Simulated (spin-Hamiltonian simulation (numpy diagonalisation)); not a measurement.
# Simulated EPR of Ti³⁺

The curve is the simulated first-derivative EPR signal of Ti³⁺ in a powder at 9.8 GHz. The parameters are chosen ones, not those of a real sample.

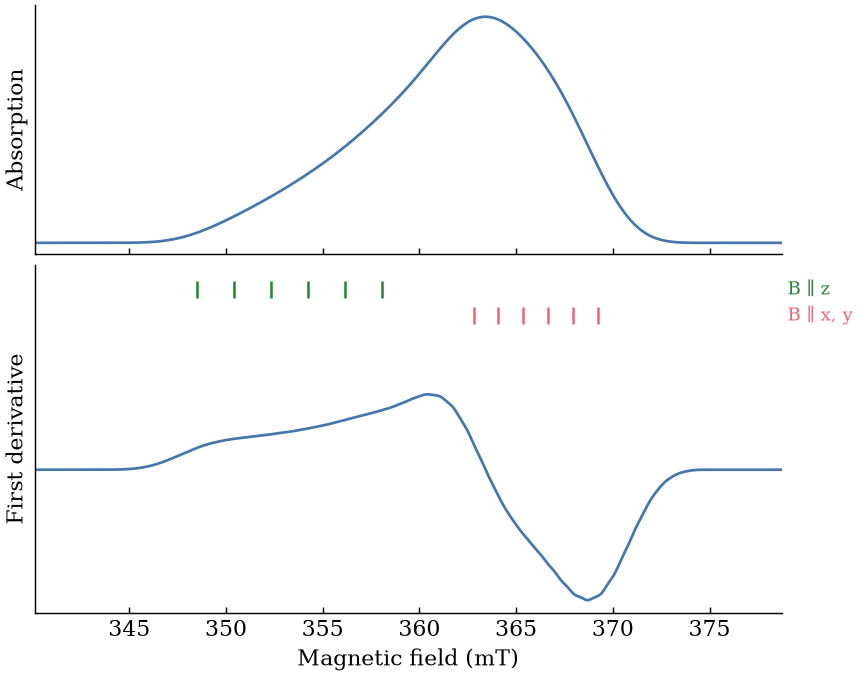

Parameters: spin S = 1/2; g⊥ = 1.9129 and g∥ = 1.9819; A⊥(⁴⁷Ti) = 34.3 MHz and A∥(⁴⁷Ti) = 53.3 MHz (enriched in ⁴⁷Ti); four neighbouring K atoms with an isotropic coupling of 18.3 MHz and a dipolar one of 0.900 MHz to ³⁹K; line width 0.8 mT from peak to peak.

The marks above the curve show where single crystallites absorb with the field along the named axis, the nucleus included, without the splitting by neighbouring nuclei. The ⁴⁷Ti nucleus (spin 5/2) splits the signal into six. The widest comb belongs to crystallites whose z axis lies along the field: 348.5 to 358.1 mT in steps of 1.92 mT, which is |A| = 53.3 MHz at g = 1.982. The nuclei of neighbouring atoms divide or blur these lines further.
